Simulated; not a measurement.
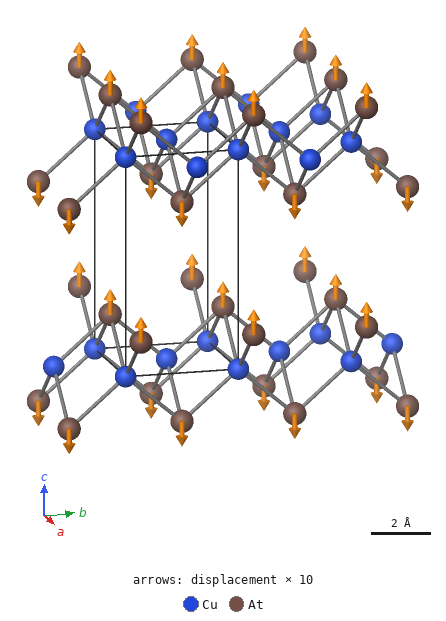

This is a relaxation of solid CuAt (built on the CuI-type type) (coarse preliminary run). The starting structure is drawn; orange arrows show the displacements (the part carried along by the change of the cell is left out), magnified 10 times.

The picture is a ball-and-stick view of the cell of the calculation, repeated 1 × 2 × 1 with one cell outlined, seen slightly off an axis.

Case: volume 31.440 Å^3/atom.

All numbers below come from DFT LDA, scalar-relativistic, plane waves, PAW.

Input
```yaml
crystal:
  lattice:
    - [4.019431162, 0.0, 0.0]
    - [0.0, 4.019431162, 0.0]
    - [0.0, 0.0, 7.784138144]
  atoms:
    - { symbol: Cu, position: [0.5, 0.5, 0.0] }
    - { symbol: Cu, position: [0.0, 0.0, 0.0] }
    - { symbol: At, position: [0.5, 0.0, 0.2207299812] }
    - { symbol: At, position: [0.0, 0.5, 0.7792700188] }
basis:
  ecutwfc: 600
  ecutrho_ratio: 5
kpoints:
  mp_grid: { grid: [4, 4, 4] }
hamiltonian:
  xc: lda
scf:
  occupations: { method: gaussian, width: 0.05 }
output:
  forces: true
  stress: true
  eigenvalues: true
relax:
  f_tol: 0.04
  max_steps: 40
  cell: { stress_tol: 0.4, fix: [volume] }
```

**Which element moves most?**

Astatine: up to 0.090 Å, against 0.000 Å for copper.

**What happened in the run?**

Over 3 accepted moves (4 points after the start) the energy falls by 52.2 meV per cell of the calculation. The largest force component goes from 0.56 to 0.015 eV/Å. Pressure: 1.64 GPa at the start and −0.80 GPa at the end. The SCF was repeated once at an unchanged geometry on a basis and grid sized afresh for the cell, which shifted the energy by 0.7 meV per cell of the calculation at most. The largest moves relative to the cell, 0.090 Å, are those of At3 and At4. At3 goes along +c. Cu stays in place. The drawn cell changes at constant volume: a = b 4.019 → 4.092 Å (+1.8 %), c 7.784 → 7.510 Å (−3.5 %). Near-neighbour distances that change, for instance: Cu1–At3 2.644 → 2.691 Å. The space group stays P4/nmm (No. 129). The run took roughly 2.2 core-minutes on a shared host.

Limits of the set-up: the cutoff lies below the recommended one.
